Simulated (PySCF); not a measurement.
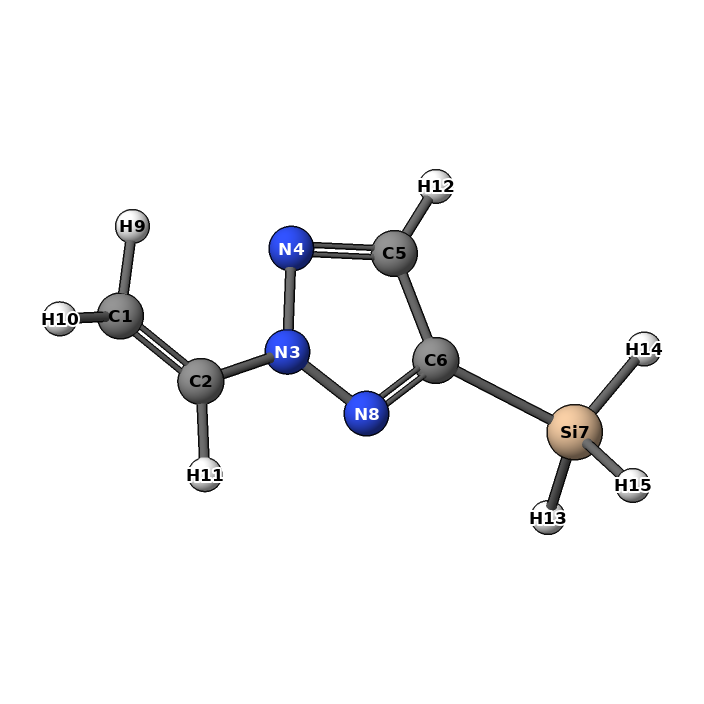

The questions are on isotropic NMR shieldings of the N atoms. Geometry: a frame of a GFN2-xTB molecular-dynamics simulation, not a minimum. Method: GIAO PBE0/pcSseg-1 NMR shielding, non-relativistic, gas phase (PySCF 2.14.0).

List the isotropic NMR shieldings of the N atoms.

```csv
atom,σ (ppm)
N3,−12.2
N4,−72.8
N8,−66.0
```

Timing: the PBE0/pcSseg-1 NMR shielding run behind this (15 atoms in its input) took 62 s of wall time on one thread (processor not recorded).
